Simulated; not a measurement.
```yaml
atoms:
  - { symbol: C, position_ang: [1.1703, 0.7280, 2.0013] }
  - { symbol: C, position_ang: [-0.0934, 1.0524, 2.4956] }
  - { symbol: C, position_ang: [-1.2000, 0.0706, 2.3825] }
  - { symbol: C, position_ang: [1.3931, -0.5953, 1.3682] }
  - { symbol: Al, position_ang: [-0.3539, 0.0064, 0.5474] }
  - { symbol: H, position_ang: [1.9352, 1.5187, 1.9231] }
  - { symbol: H, position_ang: [-0.3005, 2.0928, 2.7976] }
  - { symbol: H, position_ang: [-2.2045, 0.4747, 2.5898] }
  - { symbol: H, position_ang: [-1.0428, -0.9061, 2.8804] }
  - { symbol: H, position_ang: [-0.6421, 0.8741, -0.7588] }
  - { symbol: H, position_ang: [2.3400, -0.6923, 0.8121] }
  - { symbol: H, position_ang: [1.2004, -1.4822, 2.0029] }
```

Geometry: PBE-D3(BJ)/def2-SVP.

Level of theory: isolated molecule in a Gaussian basis; Kohn-Sham density functional theory, functional PBE0.

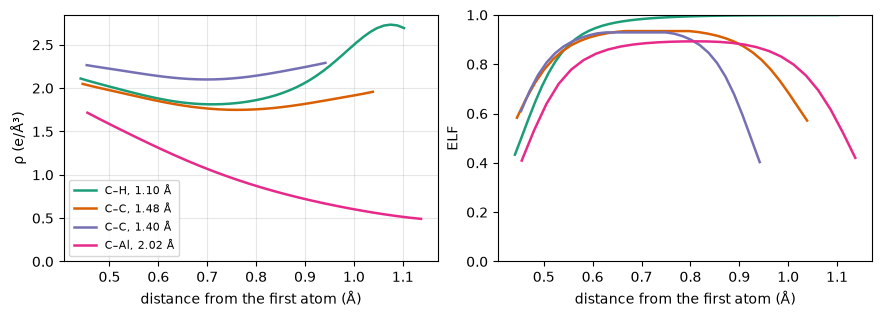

C$_{4}$H$_{7}$Al. Electron density and electron localisation function along straight lines between neighbouring atoms. The curves leave out the atomic cores.

### Compare the contacts.

C–H (1.10 Å): ρ at the midpoint is about 1.9 e/Å³; the ELF climbs to about 1 towards the hydrogen, as it does in any bond to H: a covalent bond by its length.
C–C (1.48 Å): ρ at the midpoint is about 1.8 e/Å³; the ELF peaks at about 0.95 between the atoms: a shared electron pair.
C–C (1.40 Å): ρ at the midpoint is about 2.1 e/Å³; the ELF peaks at about 0.95 between the atoms: a covalent bond.
C–Al (2.02 Å): ρ is about 0.59 e/Å³ halfway; the ELF peaks at about 0.90 between the atoms, as expected for a shared but strongly polarised pair.

Run time: the run behind this (12 atoms in its input) took 8.1 s on 2 threads of Arm Neoverse V2. Command: `dft run input.yaml --threads 2 --pin off --max-ram 4350MiB --events-out events.jsonl --progress --plain --runs-dir runs`. The host was shared, so the time is rough. The program was a development build.
